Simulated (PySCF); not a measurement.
**C$_{5}$H$_{11}$OS (charge −1): excited-state calculation**

System: C$_{5}$H$_{11}$OS, charge −1, SMILES COCC(C)(C)[S-].
Method: TDDFT PBE0/def2-SVPD, vertical, gas phase, core orbitals frozen in the response (PySCF 2.14.0).

The geometry comes from this level: GFN2-xTB.

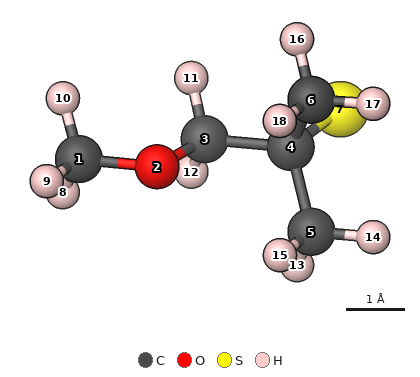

*The input geometry (ball-and-stick view, seen at a tilt; atoms are numbered from 1 in the order of the input).*

Bond lengths as drawn: C–C 1.53 Å, C–H 1.09 to 1.10 Å, C–O 1.39 to 1.43 Å and C–S 1.82 Å.

Input
```
{"job": {"kind": "uv", "xc": "PBE0", "basis": "def2-SVPD", "nstates": 6, "ntriplets": 2}, "charge": -1, "multiplicity": 1}
C      2.462570     0.791811     0.495764
O      1.078291     0.658544     0.514202
C      0.623932    -0.332030    -0.408210
C     -0.894162    -0.494519    -0.398999
C     -1.563913     0.823412    -0.788803
C     -1.365696    -0.927742     0.989410
S     -1.262483    -1.782578    -1.625773
H      2.827794     1.094132    -0.498344
H      2.727104     1.560731     1.224152
H      2.964174    -0.150574     0.766482
H      1.087128    -1.298997    -0.160426
H      0.947415    -0.059042    -1.424048
H     -1.232251     1.126145    -1.781148
H     -2.644255     0.689143    -0.818912
H     -1.314687     1.609025    -0.071756
H     -0.893886    -1.871360     1.260743
H     -2.444411    -1.078228     0.978169
H     -1.111425    -0.171549     1.735841
```

The first line tells a small driver script what to run in PySCF; the rest is the geometry in Å.

Run as:
```bash
OMP_NUM_THREADS=1 python <driver script> task.json out
```

What the program printed
```
coarse grid: 14960 points
cycle   1  E = -669.6167767171  dE =  5.373e-01  |g| = 6.665e-01  |ddm| = 7.135e+00
cycle   2  E = -669.4918288213  dE =  1.249e-01  |g| = 9.759e-01  |ddm| = 7.527e+00
cycle   3  E = -669.7501673473  dE = -2.583e-01  |g| = 8.930e-02  |ddm| = 6.592e+00
cycle   4  E = -669.7515114489  dE = -1.344e-03  |g| = 4.486e-02  |ddm| = 3.400e-01
cycle   5  E = -669.7519647019  dE = -4.533e-04  |g| = 1.107e-02  |ddm| = 1.169e-01
cycle   6  E = -669.7519936314  dE = -2.893e-05  |g| = 3.541e-03  |ddm| = 4.413e-02
cycle   7  E = -669.7519970934  dE = -3.462e-06  |g| = 4.765e-04  |ddm| = 1.108e-02
final grid: 138088 points
cycle   8  E = -669.8345065577  dE = -5.611e-05  |g| = 1.217e-02  |ddm| = 2.147e-01
cycle   9  E = -669.8344738314  dE =  3.273e-05  |g| = 1.714e-02  |ddm| = 6.540e-02
cycle  10  E = -669.8345400943  dE = -6.626e-05  |g| = 1.489e-03  |ddm| = 3.675e-02
cycle  11  E = -669.8345406288  dE = -5.345e-07  |g| = 2.486e-04  |ddm| = 3.927e-03
cycle  12  E = -669.8345406440  dE = -1.514e-08  |g| = 6.928e-05  |ddm| = 9.656e-04
cycle  13  E = -669.8345406454  dE = -1.471e-09  |g| = 2.403e-05  |ddm| = 3.070e-04
cycle  14  E = -669.8345406456  dE = -1.764e-10  |g| = 3.306e-06  |ddm| = 9.937e-05
```

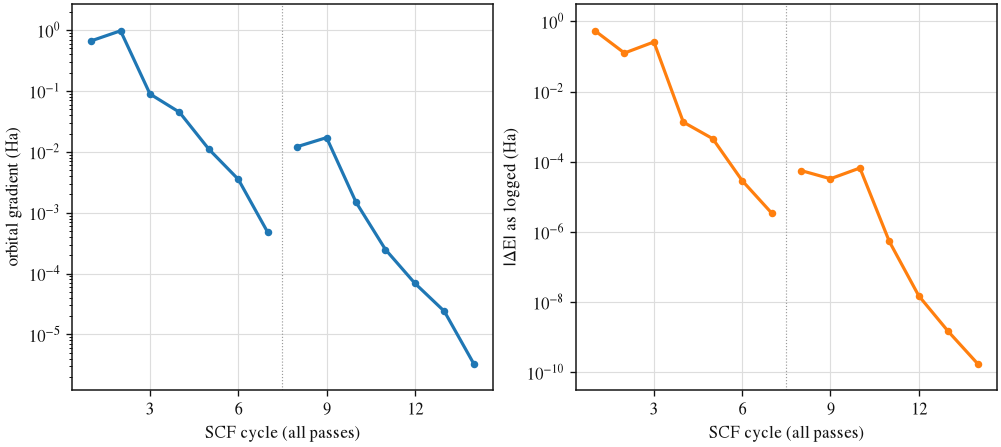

*Convergence of the self-consistent field: orbital gradient and size of the energy change against the SCF cycle. The dotted line marks the change from a coarse to the final integration grid.*

The first 7 cycles use a coarse grid, the final grid takes over at cycle 8, and the field converges after 14 cycles in all.

```
converged SCF energy = -669.8345406456

Static polarisability (au): isotropic 112.616, principal 103.419 107.872 126.557

Singlet excitations
state   eV       nm        f      main configurations
  1   3.2145    385.7   0.00551   H->L 0.97
  2   3.2864    377.3   0.00731   H-1->L 0.97
  3   3.8307    323.7   0.04282   H->L+1 0.95
  4   3.9377    314.9   0.03238   H-1->L+1 0.94
  5   4.1762    296.9   0.00918   H->L+3 0.52, H->L+2 0.45
  6   4.2572    291.2   0.01966   H-1->L+3 0.52, H-1->L+2 0.45

Triplet excitations (Tamm-Dancoff, eV): 3.2048 3.2746
```

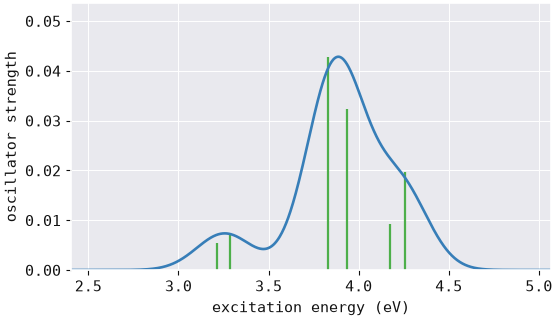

*Computed excitations as sticks (degenerate states added up, dark ones marked on the axis), with a Gaussian envelope of 0.35 eV full width at half maximum, scaled to the tallest.*

Of the 6 states the lowest lies at 3.21 eV (f = 0.006); the strongest line is at 3.83 eV, or 324 nm (f = 0.043).

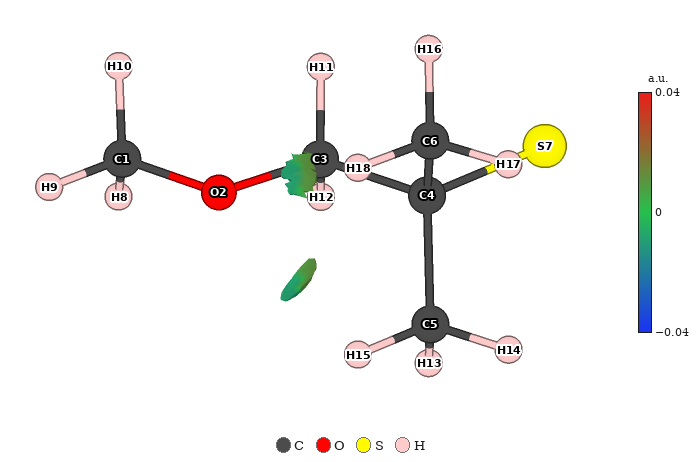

*Non-covalent interaction (NCI) plot: the surface where the reduced density gradient is 0.5, for densities under 0.05 a.u., coloured by sign(λ₂)ρ; seen at a tilt.*

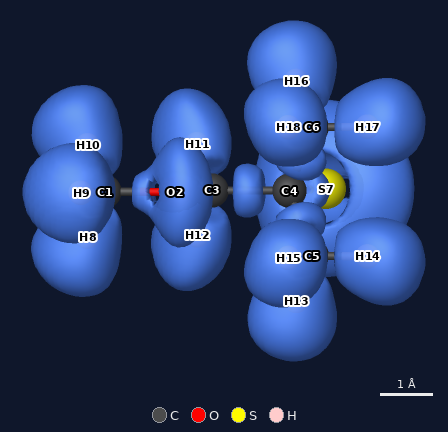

*Isosurface of the electron localisation function at 0.75 (blue), seen face on. Only the valence region is drawn (cores and ρ < 0.01 e/Å³ removed).*

Profiles from the grid: C–O (1.39 Å): the ELF peaks at about 0.90 between the atoms (a shared but strongly polarised pair). C–C (1.53 Å): the ELF peaks at about 0.95 between the atoms, which marks a shared electron pair.

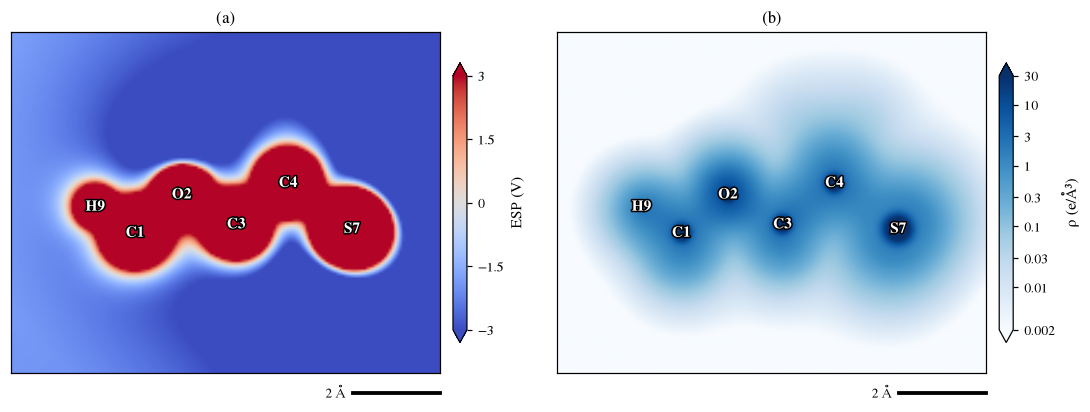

*(a) electrostatic potential; (b) total electron density on the plane of atoms O2, C1 and H9.*

C–O (1.39 Å): ρ is about 2.2 e/Å³ halfway, with its minimum of 1.9 e/Å³ about 0.5 Å from C. C–C (1.53 Å): ρ is about 1.7 e/Å³ halfway.

Results in brief

| quantity | value |
| --- | --- |
| outcome | converged |
| total energy | −669.834541 hartree |
| HOMO | −0.27 eV |
| LUMO | 3.59 eV |
| mean polarisability | 112.62 a.u. |
| lowest singlet excitation | 3.21 eV |
| hardware | 1 CPU thread, shared host |
| wall time | 29 s |
| peak memory | 1 GiB |

Hardware: one thread of AMD EPYC 9R14. The machine was shared with other jobs.
